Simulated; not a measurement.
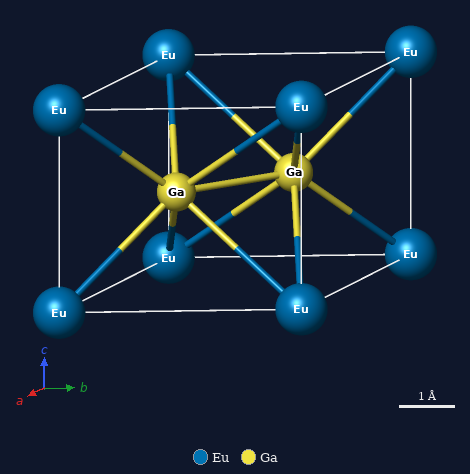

The input geometry (ball-and-stick view of the cell of the calculation, seen slightly off an axis). An atom can appear more than once, as a periodic image.

## EuGa2: geometry relaxation (part 1 of 2)

The run: geometry relaxation of EuGa2 (P6/mmm, 3 atoms in the cell). Method and program: DFT PBEsol, scalar-relativistic, plane waves, PAW, spin-polarised.

The structure was built on a prototype by a generator; it need not be a known phase. Figures and captions count atoms from 1; the log counts them from 0 in places.

The program's output:
```
Eu: projections on atomic orbitals take those of the free atom [Kr 4d10] 4f7 5s2 5p6 5d0 6s2, of charge +0.00 (hamiltonian.pseudopotentials.projection_atoms); the dataset's partial waves leave at most 1.0e-3 of an orbital's norm unspanned inside its sphere
Engine: dft, aarch64-unknown-linux-gnu
Pseudopotentials: kind: paw
Pseudopotential: Eu, paw, valence charge 17, recommended cutoff 420 eV (normal), Eu.paw
Pseudopotential: Ga, paw, valence charge 13, recommended cutoff 420 eV (normal), Ga.paw
Functional definition: PBEsol
  exchange = pbesol_x
  correlation = pbesol_c
Crystal: 3 atoms, lattice volume = 64.365 Å³
Basis set: ecut = 420 eV, 1267 PW (Γ), exchange–correlation on 60×60×54 points (8 copies of the dense FFT grid, shifted against one another)
Bands: 31, of which v1, the nominal top of the filled ones, is band 22 counted from 1 (21 counted from 0)
Symmetry: 24 space group operations
Space group: P6/mmm (ITA 191), of the structure as read, at distance tolerance 4.0e-5 Å
Magnetic group: BNS 191.233 (UNI 1463), of the structure as read, at distance tolerance 4.0e-5 Å
k-points: 60 of 648
Non-local potential: Eu, projectors of the file, l = 0: 3, l = 1: 2, l = 2: 2, l = 3: 3
Non-local potential: Ga, projectors of the file, l = 0: 2, l = 1: 2, l = 2: 3, l = 3: 1
PAW form: soft (Blöchl's): semilocal exchange-correlation on the pseudo side does not see the compensation charge
PAW frozen core: Eu, regenerated for the run's functional, and the local potential with it (the file was generated under x = pbe(κ = 0.804, μ = 0.2195149727645171), c = pbe(β = 0.06672455060314922))
PAW frozen core: Ga, regenerated for the run's functional, and the local potential with it (the file was generated under x = pbe(κ = 0.804, μ = 0.2195149727645171), c = pbe(β = 0.06672455060314922))
PAW one-centre angular grid: Eu, 590 points (default); XC on 64 Gauss nodes
PAW one-centre angular grid: Ga, 590 points (default); XC on 64 Gauss nodes
Initial density: superposition of atomic densities (chi_scale 0.1, normalization cell)
Starting moments: Σ|m| = 7.4 μB on 1 of 3 sites
Initial wavefunctions: pseudopotential atomic-orbital guess
Functional: x = pbesol(κ = 0.804, μ = 0.12345679012345678), c = pbesol(β = 0.046)
SCF iter   1: F=—  HF=-16150.655833 eV  |F-HF|=—  |Δ(HF+E_count)|=         —  Δρ=2.36e-1 (↑2.36e-1 ↓1.83e-1)  dr2=2.50e0  dr2_m=2.58e1  M=7.675 μB ∫|m|=7.744 μB  β_m=1.00  ethr=3.10e-3  ⟨swp⟩=6.0  Hψ=15130  notcnv=0
preconditioner: auto → Kerker (q_TF=auto, 2.551 Å⁻¹)  [metal: Δε(μ)=0.029 eV  Ē_g=13.269 eV  σ=0.050 eV  W_gap=0.31  n_scr=20 (ndim 8)  ℏωp=29.6 eV  f_vac=0.000  D(μ)=1.20/eV (n_scr^D=8)]
spin=Collinear: Kerker preconditioning applied to the charge; magnetization (m = ρ↑ − ρ↓) channel mixes plain (no charge-response kernel on spin).
SCF iter   2: F=—  HF=-16144.679689 eV  |F-HF|=—  |Δ(HF+E_count)|=    5.98e0  Δρ=2.00e-2 (↑1.30e-2 ↓2.00e-2)  dr2=2.11e-1  dr2_m=1.00e-1  M=7.212 μB ∫|m|=7.281 μB  β_m=0.30  ethr=3.10e-3  ⟨swp⟩=3.0  Hψ=10114  notcnv=0  defer=202
SCF iter   3: F=—  HF=-16148.576651 eV  |F-HF|=—  |Δ(HF+E_count)|=    3.90e0  Δρ=2.98e-2 (↑2.98e-2 ↓1.03e-2)  dr2=4.68e-1  dr2_m=1.82e-1  M=7.317 μB ∫|m|=7.387 μB  β_m=1.00  ethr=4.91e-4  ⟨swp⟩=2.3  Hψ=6609  notcnv=0  defer=207
SCF iter   4: F=—  HF=-16150.418162 eV  |F-HF|=—  |Δ(HF+E_count)|=    1.84e0  Δρ=7.39e-2 (↑7.39e-2 ↓6.04e-3)  dr2=3.16e0  dr2_m=8.49e-1  M=6.565 μB ∫|m|=6.621 μB  β_m=0.30  ethr=4.91e-4  ⟨swp⟩=3.4  Hψ=8089  notcnv=0  defer=207
SCF iter   5: F=—  HF=-16151.473291 eV  |F-HF|=—  |Δ(HF+E_count)|=    1.06e0  Δρ=1.21e-2 (↑1.21e-2 ↓4.77e-3)  dr2=3.72e-2  dr2_m=3.90e-2  M=7.135 μB ∫|m|=7.189 μB  β_m=1.00  ethr=4.91e-4  ⟨swp⟩=2.9  Hψ=7356  notcnv=0  defer=200
SCF iter   6: F=—  HF=-16151.992627 eV  |F-HF|=—  |Δ(HF+E_count)|=   5.19e-1  Δρ=2.92e-3 (↑2.92e-3 ↓1.85e-3)  dr2=1.00e-2  dr2_m=4.38e-4  M=7.114 μB ∫|m|=7.164 μB  β_m=1.00  ethr=8.64e-5  ⟨swp⟩=2.5  Hψ=7359  notcnv=0  defer=197
SCF iter   7: F=—  HF=-16152.337007 eV  |F-HF|=—  |Δ(HF+E_count)|=   3.44e-1  Δρ=2.98e-3 (↑2.98e-3 ↓1.25e-3)  dr2=2.85e-3  dr2_m=2.50e-3  M=7.084 μB ∫|m|=7.132 μB  β_m=0.30  ethr=2.33e-5  ⟨swp⟩=2.5  Hψ=7306  notcnv=0  defer=195
Mixer restart at iter 7: flushing history
spin-set hold released at iteration 7 (site moments contracting): the magnetisation degrees of freedom join the quasi-Newton model from the next iteration; the mixer history was flushed
SCF iter   8: F=—  HF=-16152.476264 eV  |F-HF|=—  |Δ(HF+E_count)|=   1.39e-1  Δρ=3.10e-3 (↑3.10e-3 ↓1.48e-3)  dr2=9.99e-3  dr2_m=6.80e-4  M=7.114 μB ∫|m|=7.162 μB  β_m=0.65  ethr=6.63e-6  ⟨swp⟩=2.0  Hψ=6421  notcnv=0  defer=193
SCF iter   9: F=—  HF=-16152.720945 eV  |F-HF|=—  |Δ(HF+E_count)|=   2.45e-1  Δρ=6.17e-2 (↑6.17e-2 ↓4.12e-3)  dr2=2.22e0  dr2_m=5.84e-1  M=6.633 μB ∫|m|=6.678 μB  β_m=0.38  ethr=6.63e-6  ⟨swp⟩=3.7  Hψ=9723  notcnv=0  defer=193  recentre
SCF iter  10: F=—  HF=-16152.608703 eV  |F-HF|=—  |Δ(HF+E_count)|=   1.12e-1  Δρ=9.69e-4 (↑8.59e-4 ↓9.69e-4)  dr2=1.33e-3  dr2_m=1.45e-4  M=7.101 μB ∫|m|=7.148 μB  β_m=0.49  ethr=6.63e-6  ⟨swp⟩=3.3  Hψ=9136  notcnv=0  defer=187
SCF iter  11: F=—  HF=-16152.609818 eV  |F-HF|=—  |Δ(HF+E_count)|=   1.11e-3  Δρ=1.43e-3 (↑1.43e-3 ↓4.43e-4)  dr2=6.19e-4  dr2_m=5.06e-4  M=7.091 μB ∫|m|=7.137 μB  β_m=0.75  ethr=3.10e-6  ⟨swp⟩=2.0  Hψ=5723  notcnv=0  defer=187
SCF iter  12: F=—  HF=-16152.609870 eV  |F-HF|=—  |Δ(HF+E_count)|=   5.18e-5  Δρ=7.59e-4 (↑7.59e-4 ↓1.54e-4)  dr2=2.35e-4  dr2_m=1.19e-4  M=7.097 μB ∫|m|=7.143 μB  β_m=0.87  ethr=1.44e-6  ⟨swp⟩=1.1  Hψ=3559  notcnv=0  defer=187
SCF iter  13: F=—  HF=-16152.609881 eV  |F-HF|=—  |Δ(HF+E_count)|=   1.09e-5  Δρ=6.47e-4 (↑6.47e-4 ↓5.62e-5)  dr2=2.49e-4  dr2_m=6.62e-5  M=7.098 μB ∫|m|=7.144 μB  β_m=0.94  ethr=5.47e-7  ⟨swp⟩=1.0  Hψ=3533  notcnv=0  defer=187
SCF iter  14: F=—  HF=-16152.609871 eV  |F-HF|=—  |Δ(HF+E_count)|=   9.95e-6  Δρ=4.05e-4 (↑4.05e-4 ↓4.31e-5)  dr2=1.04e-4  dr2_m=2.47e-5  M=7.099 μB ∫|m|=7.145 μB  β_m=0.66  ethr=5.47e-7  ⟨swp⟩=1.0  Hψ=3533  notcnv=0  defer=187
SCF iter  15: F=—  HF=-16152.609864 eV  |F-HF|=—  |Δ(HF+E_count)|=   6.51e-6  Δρ=1.97e-4 (↑1.97e-4 ↓2.37e-5)  dr2=2.61e-5  dr2_m=5.89e-6  M=7.100 μB ∫|m|=7.146 μB  β_m=0.41  ethr=2.41e-7  ⟨swp⟩=1.0  Hψ=3533  notcnv=0  defer=187
SCF iter  16: F=—  HF=-16152.609870 eV  |F-HF|=—  |Δ(HF+E_count)|=   5.78e-6  Δρ=4.87e-5 (↑4.87e-5 ↓9.69e-6)  dr2=1.67e-6  dr2_m=3.99e-7  M=7.100 μB ∫|m|=7.147 μB  β_m=0.50  ethr=6.06e-8  ⟨swp⟩=1.0  Hψ=3580  notcnv=0  defer=187
iter 17 did not close the SCF: its close was put off until two iterations running show no level that it waits for move by more than its bar (scf_convergence_deferred on its scf_iter line)
SCF iter  17: F=-16152.609870 eV  HF=-16152.609870 eV  |F-HF|=3.77e-10  |Δ(HF+E_count)|=   7.35e-8  Δρ=2.68e-6 (↑2.59e-6 ↓2.68e-6)  dr2=7.24e-9  dr2_m=2.72e-9  M=7.100 μB ∫|m|=7.147 μB  β_m=0.66  ethr=2.33e-10  ⟨swp⟩=14.0  Hψ=26759  notcnv=0
iter 18 did not close the SCF: its close was put off until two iterations running show no level that it waits for move by more than its bar (scf_convergence_deferred on its scf_iter line)
SCF iter  18: F=-16152.609870 eV  HF=-16152.609870 eV  |F-HF|=1.02e-9  |Δ(HF+E_count)|=   4.79e-9  Δρ=1.17e-6 (↑8.62e-7 ↓1.17e-6)  dr2=1.23e-9  dr2_m=3.11e-10  M=7.100 μB ∫|m|=7.147 μB  β_m=0.83  ethr=1.68e-11  ⟨swp⟩=5.9  Hψ=20788  notcnv=0
SCF iter  19: F=-16152.609870 eV  HF=-16152.609870 eV  |F-HF|=7.49e-10  |Δ(HF+E_count)|=   2.02e-9  Δρ=1.18e-6 (↑1.18e-6 ↓2.39e-7)  dr2=8.13e-10  dr2_m=2.11e-10  M=7.100 μB ∫|m|=7.147 μB  ethr=2.86e-12  ⟨swp⟩=5.6  Hψ=20053  notcnv=0
SCF 1 converged in 19 iterations: F = -16152.609870 eV  dr2 = 8.13e-10
  greatest PAW one-centre occupation: 1.000 electrons in one spin orbital (limit 2), on the Eu atom at site 0 (counted from 0), in its partial waves of l = 0
relax step   1: F+E_penalty+E_count = -16152.60987015 eV  Δ(F+E_penalty+E_count) = +0.000e0 eV  max|allowed force component| = 9.869e-17 eV/Å  Δτ_max = 0.0000 Å  P = -0.037 GPa  Ω = 64.365 Å³  (19 SCF iters, dr2 threshold 1.00e-7 eV, accepted)
Initial density: handed on by an earlier stage of this run
Starting moments: Σ|m| = 7.4 μB on 1 of 3 sites; this step starts from the density that it was given
Initial wavefunctions: pseudopotential atomic-orbital guess (no wavefunctions were taken with the density)
iter 1 solved again at ethr=1.38e-8 eV; its pass at ethr=3.10e-3 eV (dr2=5.92e-6 eV) is discarded
SCF iter   1: F=—  HF=-16152.609871 eV  |F-HF|=—  |Δ(HF+E_count)|=         —  Δρ=2.16e-6 (↑2.16e-6 ↓2.49e-7)  dr2=2.66e-9  dr2_m=7.11e-10  M=7.100 μB ∫|m|=7.147 μB  β_m=0.30  ethr=1.38e-8  ⟨swp⟩=3.8  Hψ=27583  notcnv=0
preconditioner: auto → Kerker (q_TF=auto, 2.551 Å⁻¹)  [metal: Δε(μ)=0.003 eV  Ē_g=14.550 eV  σ=0.050 eV  W_gap=0.04  n_scr=20 (ndim 8)  ℏωp=29.6 eV  f_vac=0.000  D(μ)=1.91/eV (n_scr^D=8)]
spin=Collinear: Kerker preconditioning applied to the charge; magnetization (m = ρ↑ − ρ↓) channel mixes plain (no charge-response kernel on spin).
SCF iter   2: F=—  HF=-16152.609870 eV  |F-HF|=—  |Δ(HF+E_count)|=   7.66e-7  Δρ=3.42e-6 (↑3.42e-6 ↓1.60e-7)  dr2=6.81e-9  dr2_m=1.77e-9  M=7.100 μB ∫|m|=7.147 μB  β_m=0.30  ethr=6.20e-12  ⟨swp⟩=2.8  Hψ=7275  notcnv=0
SCF iter   3: F=—  HF=-16152.609870 eV  |F-HF|=—  |Δ(HF+E_count)|=  5.88e-10  Δρ=4.09e-7 (↑4.09e-7 ↓1.56e-7)  dr2=1.15e-10  dr2_m=3.39e-11  M=7.100 μB ∫|m|=7.147 μB  β_m=0.62  ethr=6.20e-12  ⟨swp⟩=1.5  Hψ=4134  notcnv=0
SCF iter   4: F=—  HF=-16152.609870 eV  |F-HF|=—  |Δ(HF+E_count)|=  4.55e-11  Δρ=3.59e-7 (↑3.59e-7 ↓8.47e-8)  dr2=7.62e-11  dr2_m=2.07e-11  M=7.100 μB ∫|m|=7.147 μB  β_m=0.67  ethr=1.00e-12  ⟨swp⟩=7.1  Hψ=17952  notcnv=0
SCF iter   5: F=—  HF=-16152.609870 eV  |F-HF|=—  |Δ(HF+E_count)|=  1.64e-11  Δρ=2.89e-7 (↑2.89e-7 ↓3.57e-8)  dr2=4.73e-11  dr2_m=1.36e-11  M=7.100 μB ∫|m|=7.147 μB  β_m=0.58  ethr=1.00e-12  ⟨swp⟩=1.0  Hψ=3721  notcnv=0
SCF iter   6: F=—  HF=-16152.609870 eV  |F-HF|=—  |Δ(HF+E_count)|=  1.82e-12  Δρ=2.32e-7 (↑2.32e-7 ↓2.32e-8)  dr2=3.01e-11  dr2_m=8.79e-12  M=7.100 μB ∫|m|=7.147 μB  β_m=0.79  ethr=1.00e-12  ⟨swp⟩=5.1  Hψ=13401  notcnv=0
SCF iter   7: F=-16152.609870 eV  HF=-16152.609870 eV  |F-HF|=1.82e-12  |Δ(HF+E_count)|=  1.82e-12  Δρ=9.52e-8 (↑9.52e-8 ↓7.68e-9)  dr2=5.29e-12  dr2_m=1.45e-12  M=7.100 μB ∫|m|=7.147 μB  ethr=1.00e-12  ⟨swp⟩=4.9  Hψ=12583  notcnv=0
SCF 2 converged in 7 iterations: F = -16152.609870 eV  dr2 = 5.29e-12
relax step   2: F+E_penalty+E_count = -16152.60987015 eV  Δ(F+E_penalty+E_count) = -7.822e-10 eV  max|allowed force component| = 5.551e-17 eV/Å  Δτ_max = 0.0000 Å  P = -0.037 GPa  Ω = 64.365 Å³  stress off target by 4.16e-2 GPa  SCF on the basis re-selected at this cell (its energy is not comparable with the rows above)  (7 SCF iters)
```

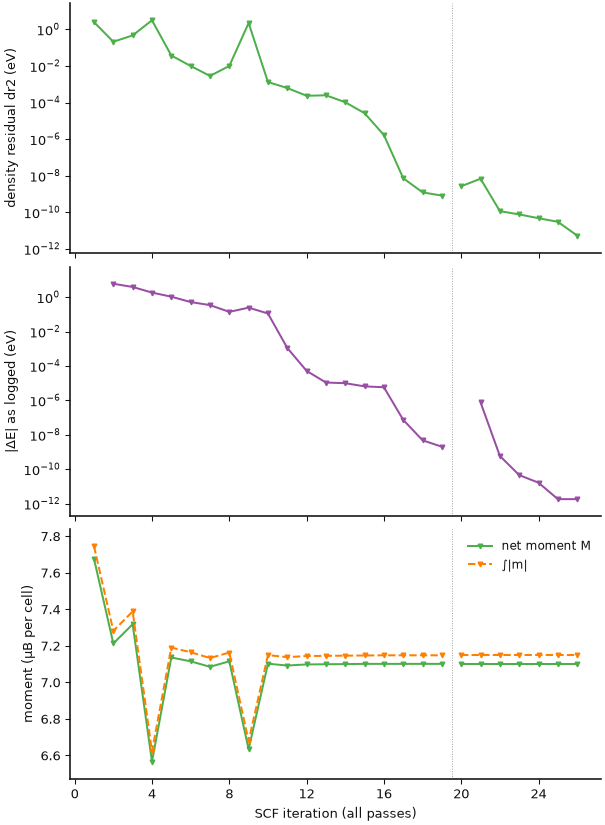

Convergence of the self-consistent field: density residual dr2, size of the energy change and magnetic moment against the SCF iteration. The dotted lines part the SCF passes of the relaxation: geometry steps, rejected trials and re-solves on a re-selected basis. The passes take 19 and 7 iterations. The net moment goes from 7.7 to 7.1 μB per cell.

```
basis re-selected at this cell: Δ(F+E_penalty+E_count) = -7.822e-10 eV, ΔP = -0.000 GPa vs the last step (what re-selecting the basis moved, of the pressure what is left beyond the Pulay correction that the steps carried, after the strain that the cell walked since its last selection, with what the two solves' SCF thresholds leave and, on support functions, any second-order correction that the steps lacked; it is no measure of the basis error at this ecutwfc). This SCF's stress stands 4.16e-2 GPa from its target on what of the cell is left free (relax.cell.stress_tol is 5.00e-2 GPa) and its largest allowed force component is 5.55e-17 eV/Å (relax.f_tol is 5.00e-3 eV/Å): within both
SCF converged after 7 iterations
Magnetization: 7.1003 μB (25.0502 up, 17.9498 down)
Absolute magnetization: 7.1460 μB (∫|ρ↑−ρ↓|, with the PAW one-centre terms)
Spin contamination: 0.0242 ħ² per cell (⟨S²⟩ above its minimum at these occupations)
Per-site moments (μB) at R_I (Å): [(6.731554422463354, 1.3129648423505758), (0.006105861928840575, 1.0520333120624412), (0.0061058619288406855, 1.0520333120624412)]
Free energy (F): -16152.609870 eV
Harris-Foulkes:  -16152.609870 eV  (|F-HF|=1.82e-12)
Internal energy: -16152.607485 eV  (E = F + TS)
E sigma→0 (E₀):  -16152.608678 eV
Entropy (-TS):   -0.002385 eV (-0.795 meV/atom)
Fermi energy:    11.588645 eV
--- Per-component energies (eV) ---
  E_band       = -19.340011
  E_kinetic    = 591.314809
  E_local      = -5373.143743  (includes V_loc(G=0)·N_el)
  E_nonlocal   = 1311.247541
  E_hartree    = 2402.812250
  E_xc         = -318.024308
  E_vxc        = -324.971503  (∫ρ·V_xc dr)
  E_paw        = -10175.231579  (= ΣΔE_a)
  E_vpaw       = -1029.411252  (= ΣTr[D̂ρ^β])
  E_aug_tail   = -0.000252  (compensation charges beyond the density's cutoff)
  E_ewald      = -4593.894990
  E_core_change = 2.312787  (= ΣΔE_core)
  E_smearing   = -0.002385  (= −TS)
  E_closure    = 0.000000  (closes the sum)
  Σ components = -16152.609870   (vs F -16152.609870, Δ=0.00e0)
```

Cost: the PBEsol cell relaxation behind this (3 atoms in its input) took 7.1 s on 8 threads of Arm Neoverse V2, with a peak memory of 0.58 GiB. Launch command: `dft run input.yaml --threads 8 --pin off --max-ram 14336MiB --backend cpu --events-out ev --progress --plain --runs-dir out`. The host was shared, so the time is rough. The program was a development build.
